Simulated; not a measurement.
## Run report: K$_{16}$Na, molecular dynamics (part 1 of 3)

K$_{16}$Na (defect cell, 17 atoms in the cell), computed with DFT PBEsol, scalar-relativistic, plane waves, PAW, no spin polarisation.

It belongs to a series of runs on one base structure; here: dynamics from the start. Figures and captions count atoms from 1; the log counts them from 0 in places.

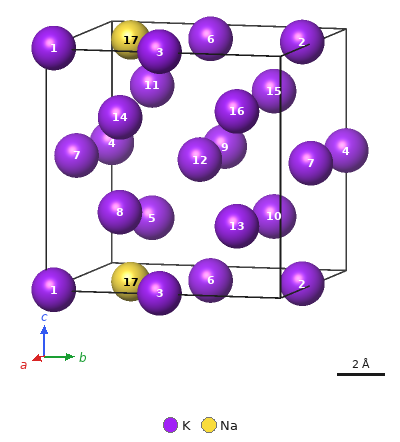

*The starting structure (spheres-only view of the cell of the calculation, seen slightly off an axis; atoms are numbered from 1 in the order of the input). An atom can appear more than once, as a periodic image.*

**Input file**
```yaml
crystal:
  lattice:
    - [10.46, 0.0, 0.0]
    - [0.0, 10.46, 0.0]
    - [0.0, 0.0, 10.46]
  atoms:
    - { symbol: K, position: [-0.02943048, 0.02412671, -2.76e-05] }
    - { symbol: K, position: [0.48962408, -0.05015579, -0.00019556] }
    - { symbol: K, position: [-0.02721455, 0.47612351, -1.721e-05] }
    - { symbol: K, position: [0.03265281, 0.00907529, 0.50074781] }
    - { symbol: K, position: [0.27852175, 0.24989461, 0.22631657] }
    - { symbol: K, position: [0.48168865, 0.55619451, -0.00033302] }
    - { symbol: K, position: [0.48819485, -0.01394765, 0.49936116] }
    - { symbol: K, position: [0.76509722, 0.24897265, 0.30485421] }
    - { symbol: K, position: [0.03385423, 0.49079235, 0.50067104] }
    - { symbol: K, position: [0.21658469, 0.75262883, 0.24051958] }
    - { symbol: K, position: [0.27905985, 0.24987979, 0.77372385] }
    - { symbol: K, position: [0.4874135, 0.51231483, 0.49930442] }
    - { symbol: K, position: [0.76215698, 0.74744226, 0.26224906] }
    - { symbol: K, position: [0.76299301, 0.24910961, 0.69679376] }
    - { symbol: K, position: [0.21688975, 0.75270761, 0.75943962] }
    - { symbol: K, position: [0.76196363, 0.74750019, 0.73730924] }
    - { symbol: Na, position: [0.62592225, 0.25677489, 0.00182686] }
basis:
  ecutwfc: 420.0
kpoints:
  mp_grid: { grid: [2, 2, 2] }
hamiltonian:
  xc: pbesol
scf:
  occupations: { method: fermi_dirac, width: 0.05 }
  lower_state_search: "off"
md:
  timestep: 3.0
  n_steps: 300
  ensemble: nve
  temperature: 2400.0
  initial_velocities: maxwell_boltzmann
  seed: 758074
```

Run as:
```bash
dft run input.yaml --threads 4 --pin off --max-ram 10240MiB --backend cpu --events-out ev --progress --plain --runs-dir out
```

**Log**
```
Warning: md: disabling space-group detection — thermal motion breaks the input geometry's symmetry, so no spatial operation reduces the k-mesh or symmetrises the density; time reversal is kept, so that k and −k are solved as one point where they differ and the mesh holds both, and exact exchange and, on two spinor components, a DFT+U term hold to it where the run has them: on two components no moment then forms, and a state that bears one, which a typed moment (crystal.atoms[].spin; refused beside efield: under a hybrid functional) reaches, can lie lower, under hf by electronvolts; crystal.symmetry.detect: false (a key that needs symmetry detection or time reversal refuses this as the deck is read) with time_reversal: false beside it drops time reversal too
Engine: dft, x86_64-unknown-linux-gnu
Pseudopotentials: kind: paw
Pseudopotential: K, paw, valence charge 9, recommended cutoff 420 eV (normal), K.paw
Pseudopotential: Na, paw, valence charge 9, recommended cutoff 420 eV (normal), Na.paw
Functional definition: PBEsol
  exchange = pbesol_x
  correlation = pbesol_c
Crystal: 17 atoms, lattice volume = 1144.445 Å³
Basis set: ecut = 420 eV, 22335 PW (Γ), exchange–correlation on 144×144×144 points (8 copies of the dense FFT grid, shifted against one another)
Bands: 94, of which v1, the nominal top of the filled ones, is band 77 counted from 1 (76 counted from 0)
Symmetry: 1 space group operations
k-points: 8
Non-local potential: K, projectors of the file, l = 0: 3, l = 1: 2, l = 2: 2
Non-local potential: Na, projectors of the file, l = 0: 3, l = 1: 2, l = 2: 1
PAW form: soft (Blöchl's): semilocal exchange-correlation on the pseudo side does not see the compensation charge
PAW frozen core: K, regenerated for the run's functional, and the local potential with it (the file was generated under x = pbe(κ = 0.804, μ = 0.2195149727645171), c = pbe(β = 0.06672455060314922))
PAW frozen core: Na, regenerated for the run's functional, and the local potential with it (the file was generated under x = pbe(κ = 0.804, μ = 0.2195149727645171), c = pbe(β = 0.06672455060314922))
PAW one-centre angular grid: K, 110 points (default); XC on 64 Gauss nodes
PAW one-centre angular grid: Na, 110 points (default); XC on 64 Gauss nodes
Initial density: superposition of atomic densities (neutral atoms: chi_scale 0, normalization atom), corrected by the library's trained network
Initial wavefunctions: pseudopotential atomic-orbital guess
Functional: x = pbesol(κ = 0.804, μ = 0.12345679012345678), c = pbesol(β = 0.046)
SCF iter   1: F=—  HF=-25731.838364 eV  |F-HF|=—  |Δ(HF+E_count)|=         —  Δρ=1.29e-3  dr2=4.13e-2  ethr=1.77e-3  ⟨swp⟩=12.0  Hψ=4117  notcnv=0
preconditioner: auto → Kerker (q_TF=auto, 1.951 Å⁻¹)  [metal: Δε(μ)=0.028 eV  Ē_g=1.945 eV  σ=0.050 eV  W_gap=0.14  n_scr=146 (ndim 8)  ℏωp=4.5 eV  f_vac=0.000  D(μ)=21.46/eV (n_scr^D=122)]
SCF iter   2: F=—  HF=-25731.838267 eV  |F-HF|=—  |Δ(HF+E_count)|=   9.70e-5  Δρ=6.62e-4  dr2=2.41e-2  ethr=2.70e-5  ⟨swp⟩=2.4  Hψ=999  notcnv=0
SCF iter   3: F=—  HF=-25731.835240 eV  |F-HF|=—  |Δ(HF+E_count)|=   3.03e-3  Δρ=1.66e-4  dr2=1.67e-3  ethr=1.58e-5  ⟨swp⟩=1.9  Hψ=780  notcnv=0
SCF iter   4: F=—  HF=-25731.834999 eV  |F-HF|=—  |Δ(HF+E_count)|=   2.40e-4  Δρ=8.39e-5  dr2=1.75e-4  ethr=1.09e-6  ⟨swp⟩=2.0  Hψ=1365  notcnv=0
SCF iter   5: F=—  HF=-25731.834969 eV  |F-HF|=—  |Δ(HF+E_count)|=   2.99e-5  Δρ=3.71e-5  dr2=6.60e-5  ethr=1.14e-7  ⟨swp⟩=2.0  Hψ=1198  notcnv=0
SCF iter   6: F=—  HF=-25731.834968 eV  |F-HF|=—  |Δ(HF+E_count)|=   1.69e-6  Δρ=1.02e-5  dr2=6.17e-6  ethr=4.31e-8  ⟨swp⟩=2.0  Hψ=814  notcnv=0
SCF iter   7: F=—  HF=-25731.835500 eV  |F-HF|=—  |Δ(HF+E_count)|=   5.32e-4  Δρ=3.62e-6  dr2=2.74e-7  ethr=4.03e-9  ⟨swp⟩=2.8  Hψ=1157  notcnv=0
SCF iter   8: F=—  HF=-25731.835500 eV  |F-HF|=—  |Δ(HF+E_count)|=   1.90e-8  Δρ=1.17e-6  dr2=6.68e-8  ethr=1.79e-10  ⟨swp⟩=2.1  Hψ=1134  notcnv=0
SCF iter   9: F=-25731.835500 eV  HF=-25731.835500 eV  |F-HF|=1.51e-9  |Δ(HF+E_count)|=   7.03e-9  Δρ=3.26e-7  dr2=3.37e-9  ethr=1.11e-11  ⟨swp⟩=4.6  Hψ=2130  notcnv=0
SCF 1 converged in 9 iterations: F = -25731.835500 eV  dr2 = 3.37e-9
  greatest PAW one-centre occupation: 0.999 electrons in one spin orbital (limit 2), on the Na atom at site 16 (counted from 0), in its partial waves of l = 0
md step     0: t =     0.00 fs  T =  2400.0 K  F+E_penalty+E_count = -25731.83549969 eV  E_kin = 4.963584 eV  conserved = -25726.87191573 eV  (9 SCF iters)
Initial density: handed on by an earlier stage of this run
Initial wavefunctions: those handed on with the density
iter 1 solved again at ethr=2.58e-6 eV; its pass at ethr=3.10e-3 eV (dr2=3.95e-3 eV) is discarded
SCF iter   1: F=—  HF=-25731.829186 eV  |F-HF|=—  |Δ(HF+E_count)|=         —  Δρ=2.53e-4  dr2=3.99e-3  ethr=2.58e-6  ⟨swp⟩=2.2  Hψ=4113  notcnv=0
preconditioner: auto → Kerker (q_TF=auto, 1.951 Å⁻¹)  [metal: Δε(μ)=0.022 eV  Ē_g=1.941 eV  σ=0.050 eV  W_gap=0.11  n_scr=146 (ndim 8)  ℏωp=4.5 eV  f_vac=0.000  D(μ)=22.17/eV (n_scr^D=122)]
SCF iter   2: F=—  HF=-25731.828925 eV  |F-HF|=—  |Δ(HF+E_count)|=   2.61e-4  Δρ=1.47e-4  dr2=1.97e-3  ethr=2.58e-6  ⟨swp⟩=1.0  Hψ=752  notcnv=0
SCF iter   3: F=—  HF=-25731.828694 eV  |F-HF|=—  |Δ(HF+E_count)|=   2.30e-4  Δρ=3.58e-5  dr2=4.19e-5  ethr=1.29e-6  ⟨swp⟩=1.9  Hψ=795  notcnv=0
SCF iter   4: F=—  HF=-25731.828689 eV  |F-HF|=—  |Δ(HF+E_count)|=   5.09e-6  Δρ=1.43e-5  dr2=9.02e-6  ethr=2.74e-8  ⟨swp⟩=2.0  Hψ=1262  notcnv=0
SCF iter   5: F=—  HF=-25731.829219 eV  |F-HF|=—  |Δ(HF+E_count)|=   5.30e-4  Δρ=6.44e-6  dr2=1.48e-6  ethr=5.89e-9  ⟨swp⟩=2.0  Hψ=1356  notcnv=0
SCF iter   6: F=—  HF=-25731.829219 eV  |F-HF|=—  |Δ(HF+E_count)|=   2.43e-7  Δρ=3.15e-6  dr2=1.51e-7  ethr=9.64e-10  ⟨swp⟩=2.0  Hψ=1373  notcnv=0
SCF iter   7: F=—  HF=-25731.829219 eV  |F-HF|=—  |Δ(HF+E_count)|=   4.33e-8  Δρ=6.31e-7  dr2=2.01e-8  ethr=9.86e-11  ⟨swp⟩=2.0  Hψ=1365  notcnv=0
SCF iter   8: F=-25731.829219 eV  HF=-25731.829219 eV  |F-HF|=1.22e-9  |Δ(HF+E_count)|=  8.04e-10  Δρ=2.25e-7  dr2=2.48e-9  ethr=1.11e-11  ⟨swp⟩=4.1  Hψ=2107  notcnv=0
SCF 2 converged in 8 iterations: F = -25731.829219 eV  dr2 = 2.48e-9
md step     1: t =     3.00 fs  T =  2397.0 K  F+E_penalty+E_count = -25731.82921873 eV  E_kin = 4.957306 eV  conserved = -25726.87191287 eV  (8 SCF iters)
[... from here on the SCF iterations and repeated set-up lines of each step are left out, up to the last step ...]
md step     2: t =     6.00 fs  T =  2388.4 K  F+E_penalty+E_count = -25731.81140861 eV  E_kin = 4.939503 eV  conserved = -25726.87190601 eV  (8 SCF iters)
md step     3: t =     9.00 fs  T =  2374.2 K  F+E_penalty+E_count = -25731.78218700 eV  E_kin = 4.910292 eV  conserved = -25726.87189517 eV  (8 SCF iters)
md step     4: t =    12.00 fs  T =  2354.7 K  F+E_penalty+E_count = -25731.74174263 eV  E_kin = 4.869862 eV  conserved = -25726.87188015 eV  (8 SCF iters)
md step     5: t =    15.00 fs  T =  2329.8 K  F+E_penalty+E_count = -25731.69033691 eV  E_kin = 4.818476 eV  conserved = -25726.87186090 eV  (4 SCF iters)
md step     6: t =    18.00 fs  T =  2299.9 K  F+E_penalty+E_count = -25731.62830528 eV  E_kin = 4.756468 eV  conserved = -25726.87183754 eV  (3 SCF iters)
md step     7: t =    21.00 fs  T =  2264.9 K  F+E_penalty+E_count = -25731.55605807 eV  E_kin = 4.684249 eV  conserved = -25726.87180920 eV  (3 SCF iters)
md step     8: t =    24.00 fs  T =  2225.3 K  F+E_penalty+E_count = -25731.47408086 eV  E_kin = 4.602305 eV  conserved = -25726.87177537 eV  (3 SCF iters)
md step     9: t =    27.00 fs  T =  2181.3 K  F+E_penalty+E_count = -25731.38293427 eV  E_kin = 4.511197 eV  conserved = -25726.87173737 eV  (4 SCF iters)
md step    10: t =    30.00 fs  T =  2133.1 K  F+E_penalty+E_count = -25731.28325292 eV  E_kin = 4.411558 eV  conserved = -25726.87169526 eV  (8 SCF iters)
md step    11: t =    33.00 fs  T =  2081.1 K  F+E_penalty+E_count = -25731.17574385 eV  E_kin = 4.304096 eV  conserved = -25726.87164766 eV  (3 SCF iters)
md step    12: t =    36.00 fs  T =  2025.8 K  F+E_penalty+E_count = -25731.06118397 eV  E_kin = 4.189588 eV  conserved = -25726.87159568 eV  (4 SCF iters)
md step    13: t =    39.00 fs  T =  1967.4 K  F+E_penalty+E_count = -25730.94041647 eV  E_kin = 4.068876 eV  conserved = -25726.87154049 eV  (3 SCF iters)
md step    14: t =    42.00 fs  T =  1906.5 K  F+E_penalty+E_count = -25730.81434604 eV  E_kin = 3.942864 eV  conserved = -25726.87148170 eV  (4 SCF iters)
md step    15: t =    45.00 fs  T =  1843.4 K  F+E_penalty+E_count = -25730.68393266 eV  E_kin = 3.812513 eV  conserved = -25726.87141950 eV  (3 SCF iters)
md step    16: t =    48.00 fs  T =  1778.8 K  F+E_penalty+E_count = -25730.55018413 eV  E_kin = 3.678830 eV  conserved = -25726.87135439 eV  (4 SCF iters)
md step    17: t =    51.00 fs  T =  1713.0 K  F+E_penalty+E_count = -25730.41414716 eV  E_kin = 3.542860 eV  conserved = -25726.87128717 eV  (3 SCF iters)
md step    18: t =    54.00 fs  T =  1646.7 K  F+E_penalty+E_count = -25730.27689717 eV  E_kin = 3.405679 eV  conserved = -25726.87121854 eV  (3 SCF iters)
md step    19: t =    57.00 fs  T =  1580.3 K  F+E_penalty+E_count = -25730.13952681 eV  E_kin = 3.268377 eV  conserved = -25726.87114934 eV  (3 SCF iters)
md step    20: t =    60.00 fs  T =  1514.4 K  F+E_penalty+E_count = -25730.00313323 eV  E_kin = 3.132053 eV  conserved = -25726.87108055 eV  (8 SCF iters)
md step    21: t =    63.00 fs  T =  1449.5 K  F+E_penalty+E_count = -25729.86880453 eV  E_kin = 2.997792 eV  conserved = -25726.87101253 eV  (3 SCF iters)
md step    22: t =    66.00 fs  T =  1386.1 K  F+E_penalty+E_count = -25729.73760557 eV  E_kin = 2.866659 eV  conserved = -25726.87094659 eV  (3 SCF iters)
md step    23: t =    69.00 fs  T =  1324.7 K  F+E_penalty+E_count = -25729.61056379 eV  E_kin = 2.739679 eV  conserved = -25726.87088434 eV  (3 SCF iters)
md step    24: t =    72.00 fs  T =  1265.8 K  F+E_penalty+E_count = -25729.48865500 eV  E_kin = 2.617829 eV  conserved = -25726.87082625 eV  (3 SCF iters)
md step    25: t =    75.00 fs  T =  1209.8 K  F+E_penalty+E_count = -25729.37278994 eV  E_kin = 2.502017 eV  conserved = -25726.87077302 eV  (3 SCF iters)
md step    26: t =    78.00 fs  T =  1157.1 K  F+E_penalty+E_count = -25729.26380153 eV  E_kin = 2.393076 eV  conserved = -25726.87072509 eV  (3 SCF iters)
md step    27: t =    81.00 fs  T =  1108.1 K  F+E_penalty+E_count = -25729.16243328 eV  E_kin = 2.291750 eV  conserved = -25726.87068334 eV  (4 SCF iters)
md step    28: t =    84.00 fs  T =  1063.1 K  F+E_penalty+E_count = -25729.06932914 eV  E_kin = 2.198680 eV  conserved = -25726.87064878 eV  (3 SCF iters)
md step    29: t =    87.00 fs  T =  1022.4 K  F+E_penalty+E_count = -25728.98502478 eV  E_kin = 2.114403 eV  conserved = -25726.87062166 eV  (3 SCF iters)
md step    30: t =    90.00 fs  T =   986.1 K  F+E_penalty+E_count = -25728.90994057 eV  E_kin = 2.039338 eV  conserved = -25726.87060212 eV  (7 SCF iters)
md step    31: t =    93.00 fs  T =   954.4 K  F+E_penalty+E_count = -25728.84437615 eV  E_kin = 1.973786 eV  conserved = -25726.87059039 eV  (4 SCF iters)
md step    32: t =    96.00 fs  T =   927.4 K  F+E_penalty+E_count = -25728.78850691 eV  E_kin = 1.917920 eV  conserved = -25726.87058657 eV  (3 SCF iters)
md step    33: t =    99.00 fs  T =   905.1 K  F+E_penalty+E_count = -25728.74238200 eV  E_kin = 1.871791 eV  conserved = -25726.87059078 eV  (3 SCF iters)
md step    34: t =   102.00 fs  T =   887.4 K  F+E_penalty+E_count = -25728.70592418 eV  E_kin = 1.835321 eV  conserved = -25726.87060312 eV  (3 SCF iters)
md step    35: t =   105.00 fs  T =   874.4 K  F+E_penalty+E_count = -25728.67893156 eV  E_kin = 1.808308 eV  conserved = -25726.87062327 eV  (3 SCF iters)
md step    36: t =   108.00 fs  T =   865.7 K  F+E_penalty+E_count = -25728.66108124 eV  E_kin = 1.790430 eV  conserved = -25726.87065076 eV  (2 SCF iters)
md step    37: t =   111.00 fs  T =   861.3 K  F+E_penalty+E_count = -25728.65193498 eV  E_kin = 1.781250 eV  conserved = -25726.87068478 eV  (2 SCF iters)
md step    38: t =   114.00 fs  T =   860.8 K  F+E_penalty+E_count = -25728.65094706 eV  E_kin = 1.780222 eV  conserved = -25726.87072490 eV  (3 SCF iters)
md step    39: t =   117.00 fs  T =   863.9 K  F+E_penalty+E_count = -25728.65747416 eV  E_kin = 1.786704 eV  conserved = -25726.87077039 eV  (2 SCF iters)
md step    40: t =   120.00 fs  T =   870.3 K  F+E_penalty+E_count = -25728.67078744 eV  E_kin = 1.799967 eV  conserved = -25726.87082055 eV  (7 SCF iters)
md step    41: t =   123.00 fs  T =   879.6 K  F+E_penalty+E_count = -25728.69008639 eV  E_kin = 1.819212 eV  conserved = -25726.87087443 eV  (3 SCF iters)
md step    42: t =   126.00 fs  T =   891.4 K  F+E_penalty+E_count = -25728.71451455 eV  E_kin = 1.843584 eV  conserved = -25726.87093063 eV  (2 SCF iters)
md step    43: t =   129.00 fs  T =   905.2 K  F+E_penalty+E_count = -25728.74317645 eV  E_kin = 1.872188 eV  conserved = -25726.87098818 eV  (3 SCF iters)
md step    44: t =   132.00 fs  T =   920.7 K  F+E_penalty+E_count = -25728.77515553 eV  E_kin = 1.904110 eV  conserved = -25726.87104586 eV  (3 SCF iters)
md step    45: t =   135.00 fs  T =   937.3 K  F+E_penalty+E_count = -25728.80953284 eV  E_kin = 1.938430 eV  conserved = -25726.87110240 eV  (2 SCF iters)
md step    46: t =   138.00 fs  T =   954.6 K  F+E_penalty+E_count = -25728.84540575 eV  E_kin = 1.974249 eV  conserved = -25726.87115667 eV  (3 SCF iters)
md step    47: t =   141.00 fs  T =   972.2 K  F+E_penalty+E_count = -25728.88190631 eV  E_kin = 2.010699 eV  conserved = -25726.87120756 eV  (3 SCF iters)
md step    48: t =   144.00 fs  T =   989.8 K  F+E_penalty+E_count = -25728.91821905 eV  E_kin = 2.046965 eV  conserved = -25726.87125390 eV  (2 SCF iters)
md step    49: t =   147.00 fs  T =  1006.8 K  F+E_penalty+E_count = -25728.95359739 eV  E_kin = 2.082303 eV  conserved = -25726.87129473 eV  (3 SCF iters)
md step    50: t =   150.00 fs  T =  1023.2 K  F+E_penalty+E_count = -25728.98737844 eV  E_kin = 2.116049 eV  conserved = -25726.87132929 eV  (7 SCF iters)
md step    51: t =   153.00 fs  T =  1038.4 K  F+E_penalty+E_count = -25729.01899566 eV  E_kin = 2.147639 eV  conserved = -25726.87135694 eV  (3 SCF iters)
md step    52: t =   156.00 fs  T =  1052.4 K  F+E_penalty+E_count = -25729.04798889 eV  E_kin = 2.176612 eV  conserved = -25726.87137717 eV  (3 SCF iters)
md step    53: t =   159.00 fs  T =  1065.0 K  F+E_penalty+E_count = -25729.07401126 eV  E_kin = 2.202621 eV  conserved = -25726.87138981 eV  (3 SCF iters)
md step    54: t =   162.00 fs  T =  1076.0 K  F+E_penalty+E_count = -25729.09683288 eV  E_kin = 2.225438 eV  conserved = -25726.87139492 eV  (2 SCF iters)
md step    55: t =   165.00 fs  T =  1085.5 K  F+E_penalty+E_count = -25729.11634067 eV  E_kin = 2.244948 eV  conserved = -25726.87139271 eV  (3 SCF iters)
md step    56: t =   168.00 fs  T =  1093.3 K  F+E_penalty+E_count = -25729.13253450 eV  E_kin = 2.261151 eV  conserved = -25726.87138378 eV  (3 SCF iters)
md step    57: t =   171.00 fs  T =  1099.6 K  F+E_penalty+E_count = -25729.14551948 eV  E_kin = 2.274151 eV  conserved = -25726.87136879 eV  (2 SCF iters)
md step    58: t =   174.00 fs  T =  1104.4 K  F+E_penalty+E_count = -25729.15549465 eV  E_kin = 2.284146 eV  conserved = -25726.87134862 eV  (3 SCF iters)
md step    59: t =   177.00 fs  T =  1107.9 K  F+E_penalty+E_count = -25729.16273860 eV  E_kin = 2.291414 eV  conserved = -25726.87132441 eV  (3 SCF iters)
md step    60: t =   180.00 fs  T =  1110.3 K  F+E_penalty+E_count = -25729.16759254 eV  E_kin = 2.296295 eV  conserved = -25726.87129743 eV  (7 SCF iters)
md step    61: t =   183.00 fs  T =  1111.7 K  F+E_penalty+E_count = -25729.17044177 eV  E_kin = 2.299173 eV  conserved = -25726.87126885 eV  (2 SCF iters)
md step    62: t =   186.00 fs  T =  1112.3 K  F+E_penalty+E_count = -25729.17169659 eV  E_kin = 2.300457 eV  conserved = -25726.87123999 eV  (3 SCF iters)
md step    63: t =   189.00 fs  T =  1112.4 K  F+E_penalty+E_count = -25729.17177365 eV  E_kin = 2.300561 eV  conserved = -25726.87121225 eV  (3 SCF iters)
md step    64: t =   192.00 fs  T =  1112.0 K  F+E_penalty+E_count = -25729.17107894 eV  E_kin = 2.299893 eV  conserved = -25726.87118634 eV  (2 SCF iters)
md step    65: t =   195.00 fs  T =  1111.5 K  F+E_penalty+E_count = -25729.16999337 eV  E_kin = 2.298830 eV  conserved = -25726.87116300 eV  (3 SCF iters)
md step    66: t =   198.00 fs  T =  1111.0 K  F+E_penalty+E_count = -25729.16886167 eV  E_kin = 2.297719 eV  conserved = -25726.87114295 eV  (3 SCF iters)
md step    67: t =   201.00 fs  T =  1110.6 K  F+E_penalty+E_count = -25729.16798504 eV  E_kin = 2.296859 eV  conserved = -25726.87112631 eV  (2 SCF iters)
md step    68: t =   204.00 fs  T =  1110.4 K  F+E_penalty+E_count = -25729.16761778 eV  E_kin = 2.296505 eV  conserved = -25726.87111304 eV  (3 SCF iters)
md step    69: t =   207.00 fs  T =  1110.6 K  F+E_penalty+E_count = -25729.16796738 eV  E_kin = 2.296865 eV  conserved = -25726.87110272 eV  (2 SCF iters)
```

Run time: the PBEsol dynamics run behind this (17 atoms in its input) took 20 min of wall time on 4 threads of Intel Xeon 6975P-C (Granite Rapids), with a peak memory of 3 GiB. The host was shared with other jobs. The program was a development build.
